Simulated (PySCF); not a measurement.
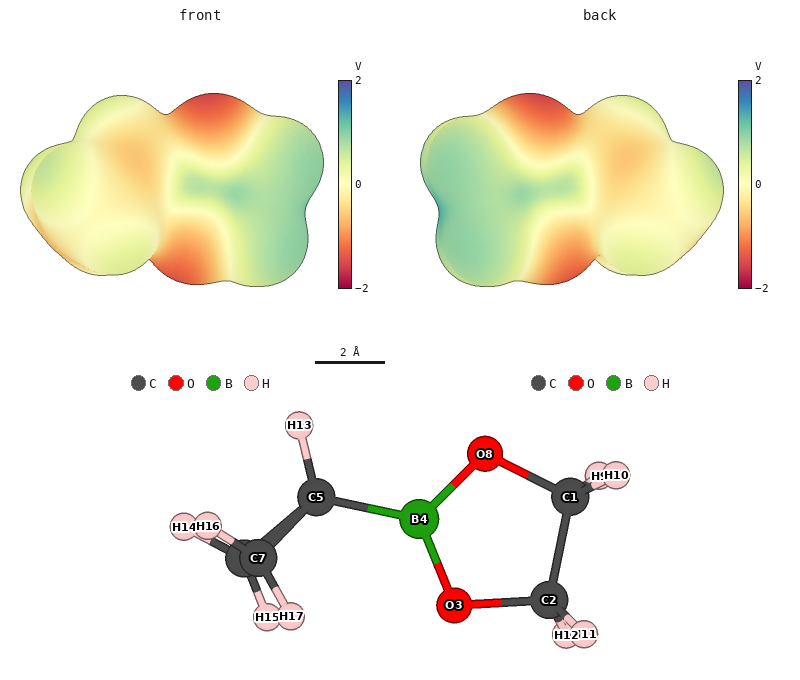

Figure. C₅H₉BO₂ (SMILES C1COB(C2CC2)O1). The molecular electrostatic potential painted on the density surface at 0.002 e/bohr³, seen from the front and from behind; red is negative and blue positive. The bare structure is drawn below in the same view.

Geometry: GFN2-xTB.

Computed with PySCF 2.14.0, PBE0/pcSseg-1, SCF density, gas phase, non-relativistic.

The calculation's input:

```
{"job": {"kind": "nmr", "xc": "PBE0", "basis": "pcSseg-1"}, "charge": 0, "multiplicity": 1}
C      2.435666     0.557891     0.322462
C      2.106173    -0.770505    -0.400227
O      0.697005    -0.824720    -0.434184
B      0.191230     0.297414     0.166711
C     -1.330087     0.599078     0.314869
C     -2.296305     0.178767    -0.770014
C     -2.314110    -0.527140     0.537696
O      1.179023     1.129133     0.619499
H      2.998609     1.249412    -0.311639
H      2.982829     0.399340     1.256841
H      2.482022    -1.643768     0.141790
H      2.487603    -0.792017    -1.426004
H     -1.573811     1.529646     0.813162
H     -3.106531     0.850840    -1.009494
H     -1.889377    -0.343026    -1.621647
H     -3.137499    -0.348025     1.212428
H     -1.919439    -1.530291     0.577840
```

Run with:

```sh
OMP_NUM_THREADS=1 python probes_run.py task.json out
```

Describe the electrostatic potential map.

The most negative region (about −1.5 V) lies over O8, the most positive (about +1.2 V) over C1 and C2. O8 is a likely acceptor of a hydrogen bond.

Run time: the PBE0/pcSseg-1 NMR shielding run behind this (17 atoms in its input) took 87 s (wall time) on one thread of Intel Xeon at 2.5 GHz, with a peak memory of 0.82 GiB. The host was shared, so the time is rough.
